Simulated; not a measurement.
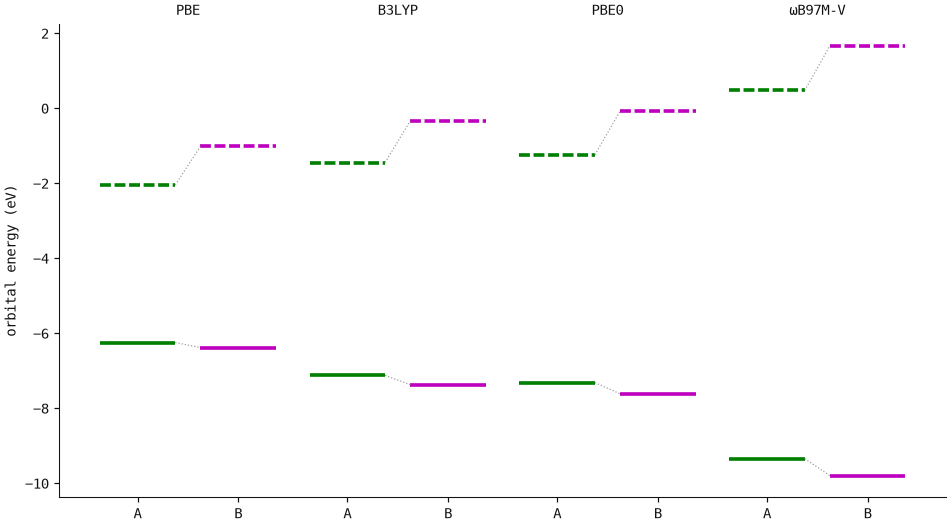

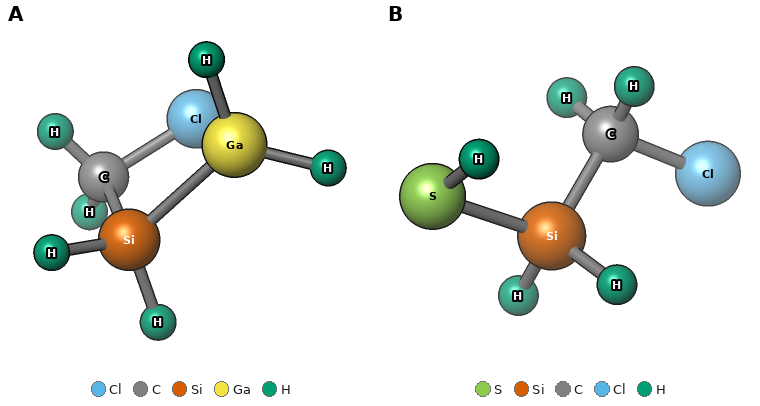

One change: A, CH₆ClGaSi (SMILES ClC[SiH2][GaH2]), becomes B, CH₅ClSSi (SMILES S[SiH2]CCl). GaH₂ on Si is replaced by SH. HOMO (solid) and LUMO (dashed) computed in def2-TZVPP at PBE0-D4/def2-TZVP geometries, both minima by their frequencies, gas phase. Empty levels above zero depend strongly on the basis.

What does the change do to HOMO and LUMO?

PBE: the HOMO falls by 0.13 eV, the LUMO rises by 1.03 eV, and the separation goes from 4.20 to 5.36 eV. B3LYP: the HOMO falls by 0.25 eV, the LUMO rises by 1.12 eV, and the separation goes from 5.68 to 7.04 eV. PBE0: the HOMO falls by 0.30 eV, the LUMO rises by 1.16 eV, and the separation goes from 6.08 to 7.54 eV. ωB97M-V: the HOMO falls by 0.45 eV, the LUMO rises by 1.19 eV, and the separation goes from 9.82 to 11.47 eV.

Do the functionals agree on the effect?

They agree on the direction for both levels; the HOMO shift lies between −0.45 and −0.13 eV and the LUMO shift between 1.03 and 1.19 eV, while the separations themselves differ by up to 6.1 eV between functionals.

Note: one conformer of each flexible molecule.
